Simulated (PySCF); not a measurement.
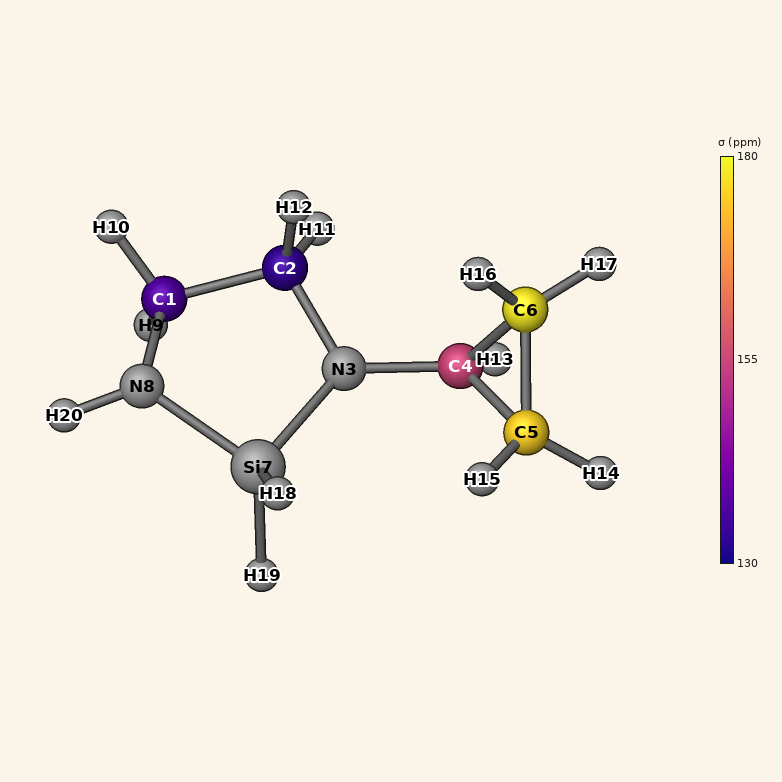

Atoms are coloured by their isotropic NMR shieldings (C only, the others grey). Computed geometry: PBE0-D3(BJ)/def2-SVP optimisation. No frequency run is at hand to confirm it as a minimum. Method: GIAO PBE0/pcSseg-1 NMR shielding, non-relativistic, gas phase (PySCF 2.14.0).

Give the isotropic NMR shieldings of the C atoms atom by atom.

```csv
atom,σ (ppm)
C1,137.0
C2,133.6
C4,155.1
C5,175.4
C6,178.1
```

Run time: the PBE0/pcSseg-1 NMR shielding run behind this (20 atoms in its input) took 94 s (wall time) on one thread of Intel Xeon at 2.5 GHz, with a peak memory of 0.92 GiB. The host was shared with other jobs, which can slow a run.
